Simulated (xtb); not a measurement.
## Run report: CH$_{2}$InNOSe, geometry relaxation (part 2 of 3)

CH$_{2}$InNOSe; GFN2-xTB, ALPB solvent chcl3 (xtb 6.7.1 later snapshot). The geometry comes from this level: GFN2-xTB.

Geometry of the input (Å):
```
Se -2.3873  1.9415  0.6583
In -0.3119  0.3906  0.4107
N  1.4798  -0.8253  0.4122
C  1.1574  -1.1913  -0.7569
O  0.1378  -0.8354  -1.4310
H  -1.9244  2.4213  1.9416
H  1.8487  -1.9013  -1.2349
```

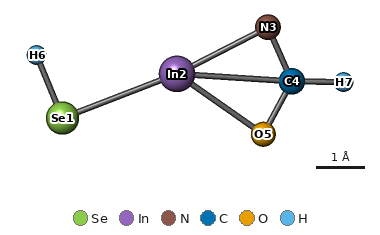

The structure as given in the input (ball-and-stick view, seen on its broad side; atoms are numbered from 1 in the order of the input). Sticks mark near contacts.

## Log, continued
```
 iter      E             dE          RMSdq      gap      omega  full diag
   1    -14.6644627 -0.146645E+02  0.108E-01    1.65       0.0  T
   2    -14.6644613  0.142117E-05  0.804E-02    1.65       1.0  T
   3    -14.6644631 -0.176874E-05  0.641E-02    1.64       1.0  T
   4    -14.6644683 -0.520769E-05  0.265E-02    1.65       1.4  T
   5    -14.6644693 -0.104152E-05  0.550E-03    1.65       6.9  T
   6    -14.6644694 -0.199241E-07  0.246E-03    1.65      15.4  T
   7    -14.6644694 -0.965576E-09  0.109E-03    1.65      34.7  T
   8    -14.6644694 -0.104985E-08  0.481E-04    1.65      78.6  T
   9    -14.6644694 -0.192568E-09  0.773E-05    1.65     488.8  T
     SCC iter.                  ...        0 min,  0.002 sec
     gradient                   ...        0 min,  0.001 sec
 * total energy  :   -14.5744733 Eh     change       -0.3509042E-04 Eh
   gradient norm :     0.0020721 Eh/α   predicted    -0.2809897E-04 ( -19.92%)
   displ. norm   :     0.0500022 α      lambda       -0.2591415E-04
   maximum displ.:     0.0365972 α      in ANC's #2, #1, #3, ...

........................................................................
.............................. CYCLE    5 ..............................
........................................................................

 iter      E             dE          RMSdq      gap      omega  full diag
   1    -14.6646117 -0.146646E+02  0.134E-01    1.65       0.0  T
   2    -14.6646114  0.333952E-06  0.872E-02    1.65       1.0  T
   3    -14.6645969  0.144767E-04  0.857E-02    1.64       1.0  T
   4    -14.6646133 -0.163613E-04  0.152E-02    1.65       2.5  T
   5    -14.6646137 -0.392947E-06  0.431E-03    1.65       8.8  T
   6    -14.6646137 -0.915104E-08  0.205E-03    1.65      18.5  T
   7    -14.6646137 -0.398920E-08  0.108E-03    1.65      35.0  T
   8    -14.6646137 -0.372957E-09  0.210E-04    1.65     179.9  T
   9    -14.6646137 -0.845723E-11  0.533E-05    1.65     709.0  T
     SCC iter.                  ...        0 min,  0.002 sec
     gradient                   ...        0 min,  0.001 sec
 * total energy  :   -14.5744803 Eh     change       -0.7044300E-05 Eh
   gradient norm :     0.0019785 Eh/α   predicted    -0.1298842E-04 (  84.38%)
   displ. norm   :     0.1047260 α      lambda       -0.4687213E-04
   maximum displ.:     0.0777281 α      in ANC's #2, #1, #3, ...

........................................................................
.............................. CYCLE    6 ..............................
........................................................................

 iter      E             dE          RMSdq      gap      omega  full diag
   1    -14.6648418 -0.146648E+02  0.324E-01    1.64       0.0  T
   2    -14.6648420 -0.127545E-06  0.199E-01    1.65       1.0  T
   3    -14.6647989  0.430691E-04  0.137E-01    1.63       1.0  T
   4    -14.6648453 -0.463551E-04  0.156E-02    1.64       2.4  T
   5    -14.6648454 -0.109913E-06  0.718E-03    1.64       5.3  T
   6    -14.6648454 -0.361874E-07  0.364E-03    1.64      10.4  T
   7    -14.6648454  0.340647E-08  0.186E-03    1.64      20.4  T
   8    -14.6648454 -0.422679E-08  0.357E-04    1.64     105.9  T
   9    -14.6648454 -0.239933E-10  0.782E-05    1.64     483.1  T
     SCC iter.                  ...        0 min,  0.002 sec
     gradient                   ...        0 min,  0.001 sec
 * total energy  :   -14.5744595 Eh     change        0.2081436E-04 Eh
   gradient norm :     0.0046090 Eh/α   predicted    -0.2355049E-04 (-213.15%)
   displ. norm   :     0.0376117 α      lambda       -0.7227893E-04
   maximum displ.:     0.0258764 α      in ANC's #5, #4, #6, ...

........................................................................
.............................. CYCLE    7 ..............................
........................................................................

 iter      E             dE          RMSdq      gap      omega  full diag
   1    -14.6647802 -0.146648E+02  0.174E-01    1.63       0.0  T
   2    -14.6647813 -0.109015E-05  0.102E-01    1.63       1.0  T
   3    -14.6647668  0.144858E-04  0.831E-02    1.64       1.0  T
   4    -14.6647825 -0.156126E-04  0.187E-02    1.63       2.0  T
   5    -14.6647828 -0.301764E-06  0.536E-03    1.63       7.0  T
   6    -14.6647828 -0.334508E-07  0.179E-03    1.63      21.2  T
   7    -14.6647828 -0.127009E-08  0.767E-04    1.63      49.3  T
   8    -14.6647828 -0.113175E-08  0.189E-04    1.63     199.5  T
     SCC iter.                  ...        0 min,  0.002 sec
     gradient                   ...        0 min,  0.001 sec
 * total energy  :   -14.5745044 Eh     change       -0.4493089E-04 Eh
   gradient norm :     0.0023752 Eh/α   predicted    -0.3618926E-04 ( -19.46%)
   displ. norm   :     0.0240508 α      lambda       -0.2506655E-04
   maximum displ.:     0.0145042 α      in ANC's #2, #4, #5, ...

........................................................................
.............................. CYCLE    8 ..............................
........................................................................

 iter      E             dE          RMSdq      gap      omega  full diag
   1    -14.6647413 -0.146647E+02  0.704E-02    1.63       0.0  T
   2    -14.6647417 -0.388957E-06  0.428E-02    1.63       1.0  T
   3    -14.6647377  0.402097E-05  0.474E-02    1.63       1.0  T
   4    -14.6647426 -0.489964E-05  0.130E-02    1.63       2.9  T
   5    -14.6647429 -0.239870E-06  0.278E-03    1.63      13.6  T
   6    -14.6647429 -0.558125E-08  0.108E-03    1.63      34.9  T
   7    -14.6647429 -0.180443E-08  0.309E-04    1.63     122.4  T
   8    -14.6647429 -0.137721E-10  0.960E-05    1.63     393.9  T
     SCC iter.                  ...        0 min,  0.002 sec
     gradient                   ...        0 min,  0.001 sec
 * total energy  :   -14.5745168 Eh     change       -0.1237313E-04 Eh
   gradient norm :     0.0004932 Eh/α   predicted    -0.1253964E-04 (   1.35%)
   displ. norm   :     0.0344337 α      lambda       -0.3166075E-05
   maximum displ.:     0.0272912 α      in ANC's #2, #3, #1, ...

........................................................................
.............................. CYCLE    9 ..............................
........................................................................

 iter      E             dE          RMSdq      gap      omega  full diag
   1    -14.6647634 -0.146648E+02  0.925E-02    1.63       0.0  T
   2    -14.6647637 -0.248822E-06  0.515E-02    1.63       1.0  T
   3    -14.6647630  0.653527E-06  0.192E-02    1.62       2.0  T
   4    -14.6647637 -0.719532E-06  0.696E-03    1.63       5.4  T
   5    -14.6647638 -0.357861E-07  0.330E-03    1.62      11.5  T
   6    -14.6647638 -0.842945E-08  0.152E-03    1.62      24.9  T
   7    -14.6647638 -0.168253E-08  0.410E-04    1.62      92.1  T
   8    -14.6647638 -0.512301E-10  0.209E-04    1.62     181.0  T
     SCC iter.                  ...        0 min,  0.002 sec
     gradient                   ...        0 min,  0.001 sec
 * total energy  :   -14.5745203 Eh     change       -0.3538012E-05 Eh
   gradient norm :     0.0004150 Eh/α   predicted    -0.1584869E-05 ( -55.20%)
   displ. norm   :     0.0339924 α      lambda       -0.2395790E-05
   maximum displ.:     0.0265439 α      in ANC's #2, #3, #1, ...

........................................................................
.............................. CYCLE   10 ..............................
........................................................................

 iter      E             dE          RMSdq      gap      omega  full diag
   1    -14.6648451 -0.146648E+02  0.945E-02    1.62       0.0  T
   2    -14.6648453 -0.266488E-06  0.537E-02    1.62       1.0  T
   3    -14.6648451  0.240562E-06  0.139E-02    1.62       2.7  T
   4    -14.6648453 -0.240042E-06  0.707E-03    1.62       5.3  T
   5    -14.6648454 -0.512947E-07  0.326E-03    1.62      11.6  T
   6    -14.6648454 -0.127843E-07  0.149E-03    1.62      25.4  T
   7    -14.6648454 -0.173232E-08  0.483E-04    1.62      78.2  T
   8    -14.6648454 -0.456790E-10  0.186E-04    1.62     203.3  T
     SCC iter.                  ...        0 min,  0.002 sec
     gradient                   ...        0 min,  0.001 sec
 * total energy  :   -14.5745225 Eh     change       -0.2191654E-05 Eh
   gradient norm :     0.0002259 Eh/α   predicted    -0.1197138E-05 ( -45.38%)
   displ. norm   :     0.0182801 α      lambda       -0.4590730E-06
   maximum displ.:     0.0135475 α      in ANC's #2, #3, #7, ...

........................................................................
.............................. CYCLE   11 ..............................
........................................................................

 iter      E             dE          RMSdq      gap      omega  full diag
   1    -14.6648080 -0.146648E+02  0.496E-02    1.62       0.0  T
   2    -14.6648081 -0.792938E-07  0.272E-02    1.62       1.4  T
   3    -14.6648080  0.714058E-07  0.834E-03    1.62       4.5  T
   4    -14.6648081 -0.772899E-07  0.396E-03    1.62       9.5  T
   5    -14.6648081 -0.612805E-08  0.267E-03    1.62      14.2  T
   6    -14.6648081 -0.967305E-08  0.866E-04    1.62      43.6  T
   7    -14.6648081 -0.574680E-09  0.252E-04    1.62     149.8  T
     SCC iter.                  ...        0 min,  0.001 sec
     gradient                   ...        0 min,  0.001 sec
 * total energy  :   -14.5745229 Eh     change       -0.3848982E-06 Eh
   gradient norm :     0.0001158 Eh/α   predicted    -0.2284626E-06 ( -40.64%)
   displ. norm   :     0.0043315 α      lambda       -0.5965423E-07
   maximum displ.:     0.0025592 α      in ANC's #2, #3, #1, ...

........................................................................
.............................. CYCLE   12 ..............................
........................................................................

 iter      E             dE          RMSdq      gap      omega  full diag
   1    -14.6648407 -0.146648E+02  0.116E-02    1.62       0.0  T
   2    -14.6648407  0.414744E-09  0.708E-03    1.62       5.3  T
   3    -14.6648406  0.768183E-07  0.583E-03    1.62       6.5  T
   4    -14.6648407 -0.864693E-07  0.736E-04    1.62      51.4  T
   5    -14.6648407  0.102197E-09  0.454E-04    1.62      83.2  T
     SCC iter.                  ...        0 min,  0.001 sec
     gradient                   ...        0 min,  0.001 sec
 * total energy  :   -14.5745230 Eh     change       -0.5713167E-07 Eh
   gradient norm :     0.0000705 Eh/α   predicted    -0.3091172E-07 ( -45.89%)
   displ. norm   :     0.0026844 α      lambda       -0.2492470E-07
   maximum displ.:     0.0019115 α      in ANC's #1, #3, #2, ...

   *** GEOMETRY OPTIMIZATION CONVERGED AFTER 12 ITERATIONS ***

------------------------------------------------------------------------
 total energy gain   :        -0.0003272 Eh       -0.2053 kcal/mol
 total RMSD          :         0.1692420 a0        0.0896 Å
 total power (kW/mol):        -0.0715932 (step)  -19.1017 (real)
------------------------------------------------------------------------

 ANCopt (total)                0 d,  0 h,  0 min,  0.045 sec
 optimizer setup                ...        0 min,  0.000 sec (  0.119%)
 model hessian                  ...        0 min,  0.000 sec (  0.152%)
 ANC generation                 ...        0 min,  0.000 sec (  0.154%)
 coordinate transformation      ...        0 min,  0.000 sec (  0.102%)
 single point calculation       ...        0 min,  0.043 sec ( 95.615%)
 optimization log               ...        0 min,  0.001 sec (  1.684%)
 hessian update                 ...        0 min,  0.000 sec (  0.122%)
 rational function              ...        0 min,  0.001 sec (  1.325%)

================
 final structure:
================
7
 xtb: 6.7.1
Se          -2.31140867542387        1.95795808303261        0.58891165016782
In          -0.25222753346621        0.39213768664737        0.52755924717352
N            1.53860287466208       -0.84136653688015        0.38767343453413
C            1.15447982065730       -1.19672336571435       -0.76599786556107
O            0.08912134573107       -0.83583879353768       -1.37234464036849
H           -2.03712307553342        2.41769790339504        1.93299226727694
H            1.81856524337303       -1.89385497694285       -1.29880409322292

 Bond Distances (Angstroems)
 ---------------------------
Se1-In2=2.5876       Se1-H6=1.4468        In2-Se1=2.5876       In2-N3=2.1790        In2-C4=2.4853        In2-O5=2.2878
N3-In2=2.1790        N3-C4=1.2668         C4-In2=2.4853        C4-N3=1.2668         C4-O5=1.2778         C4-H7=1.1004
O5-In2=2.2878        O5-C4=1.2778         H6-Se1=1.4468        H7-C4=1.1004
 C  H  Rav=1.1004 sigma=0.0000  Rmin=1.1004  Rmax=1.1004     1
 N  C  Rav=1.2668 sigma=0.0000  Rmin=1.2668  Rmax=1.2668     1
 O  C  Rav=1.2778 sigma=0.0000  Rmin=1.2778  Rmax=1.2778     1
 Se H  Rav=1.4468 sigma=0.0000  Rmin=1.4468  Rmax=1.4468     1
 In C  Rav=2.4853 sigma=0.0000  Rmin=2.4853  Rmax=2.4853     1
 In N  Rav=2.1790 sigma=0.0000  Rmin=2.1790  Rmax=2.1790     1
 In O  Rav=2.2878 sigma=0.0000  Rmin=2.2878  Rmax=2.2878     1
 In Se Rav=2.5876 sigma=0.0000  Rmin=2.5876  Rmax=2.5876     1

 selected bond angles (degree)
 --------------------
H6-Se1-In2= 93.64              N3-In2-Se1=176.45              C4-In2-Se1=148.17              C4-In2-N3= 30.63
O5-In2-Se1=117.60              O5-In2-N3= 61.33               O5-In2-C4= 30.70               C4-N3-In2= 88.17
N3-C4-In2= 61.20               O5-C4-In2= 66.08               O5-C4-N3=127.28                H7-C4-In2=176.99
H7-C4-N3=115.83                H7-C4-O5=116.89                C4-O5-In2= 83.22

 selected dihedral angles (degree)
 ---------------------------------
N3-In2-Se1-H6=250.75          C4-In2-Se1-H6=183.24          O5-In2-Se1-H6=179.27          C4-N3-In2-Se1=286.97
C4-N3-In2-O5=  0.26           N3-C4-In2-Se1=173.55          N3-C4-In2-O5=180.44           O5-C4-In2-Se1=353.10
O5-C4-In2-N3=179.56           H7-C4-In2-Se1=164.23          H7-C4-In2-N3=350.68           H7-C4-In2-O5=171.13
O5-C4-N3-In2=359.49           H7-C4-N3-In2=179.46           C4-O5-In2-Se1=175.90          C4-O5-In2-N3=359.74
In2-O5-C4-N3=  0.49           In2-O5-C4-H7=180.52
           -------------------------------------------------
          |                Final Singlepoint                |
           -------------------------------------------------
```

The xtb run behind this (7 atoms in its input) took 0.07 s on one thread of Arm Neoverse V1. Launch command: `xtb struc.xyz --gfn 2 --alpb chcl3 -o vtight --parallel 1 > struc.out`. The host was shared with other jobs.
